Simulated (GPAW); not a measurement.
# How bonding lowers the inner potential of Ru

Ru (space group P6₃/mmc, No. 194), with a = 2.722 Å and c = 4.281 Å. An unrelaxed 9.4 Å thick slab with its faces normal to [210] was run with PBE in GPAW. The curves are averages over planes parallel to the faces: above, the electron density less that of free spherical atoms; below, what this does to the electrostatic potential. Grey lines mark the atomic planes; the vacuum lies on both sides.

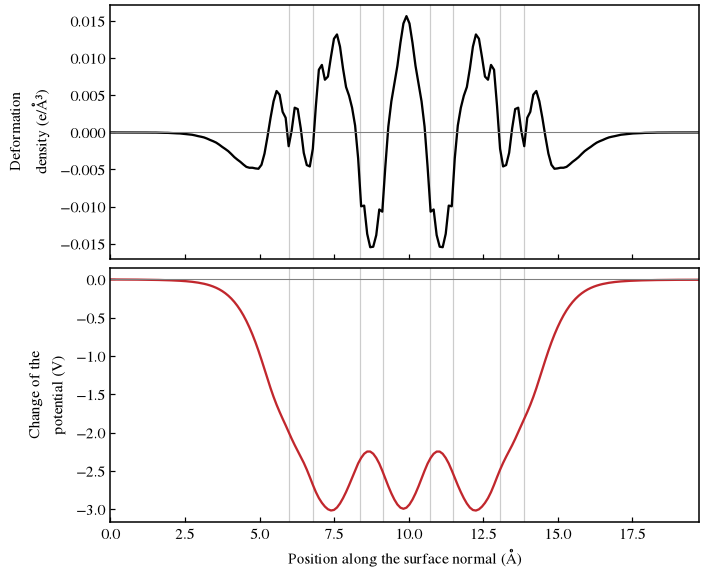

Averaged over the slab the potential changes by −2.59 V. Superposed free atoms alone have a mean inner potential of 32.83 V, so the slab comes to 30.24 V. The inner potential measures how far the electron clouds reach out, and bonding draws them in.

Values given without a source come from calculations.

What the underlying runs cost (GPAW, PBE, Ru, cutoff 450 eV), all on 4 MPI ranks of Arm Neoverse V1, shared host:

| run | atoms | k-mesh | wall time |
| --- | --- | --- | --- |
| SCF and density | 2 | 10×10×6 | 8.6 s |
| slab of the crystal | – | 6×4×1 | 53 s |
